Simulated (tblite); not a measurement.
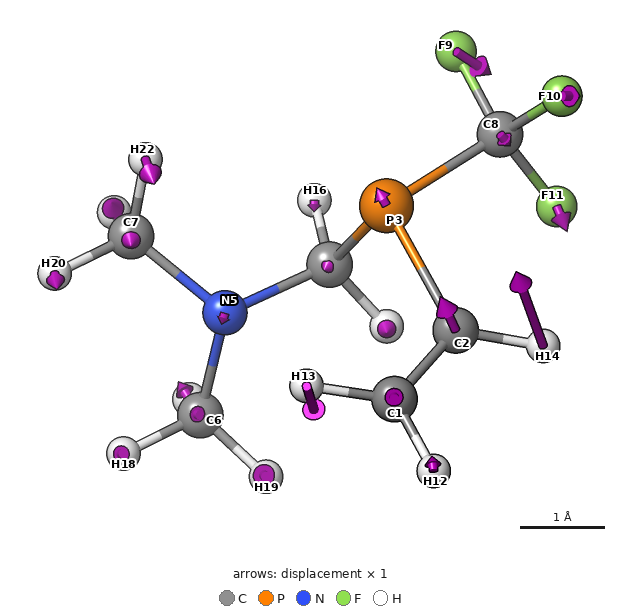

A relaxation of C₆H₁₁F₃NP. The starting structure is drawn; purple arrows show the displacements, at their true length. The two geometries are superimposed by the best rigid fit.

A ball-and-stick model, seen at a tilt.

Level of theory: GFN2-xTB geometry optimisation, gas phase in tblite. 

### Atoms of which element are displaced furthest, and by how much?

Hydrogen: up to 1.34 Å, against 0.65 Å for fluorine.

### Describe the change and its energy.

Over 165 geometry steps the energy falls by 0.745 eV. An H atom moves most after the best rigid fit: 1.34 Å. By element the largest moves are H 1.34 Å, F 0.65 Å, C 0.54 Å, P 0.26 Å, N 0.15 Å. Near-neighbour distances that change, for instance: C–P 1.756 → 1.893 Å, C–P 1.874 → 1.817 Å, C–P 1.824 → 1.870 Å, C–N 1.466 → 1.445 Å. Bond angles that change, for instance: P–C–N 101.1° → 109.5°, C–P–C 102.1° → 94.5°, P–C–F 107.9° → 114.4°. Among other motions, groups turn about C–P by about 50°, C–N by about 20°.
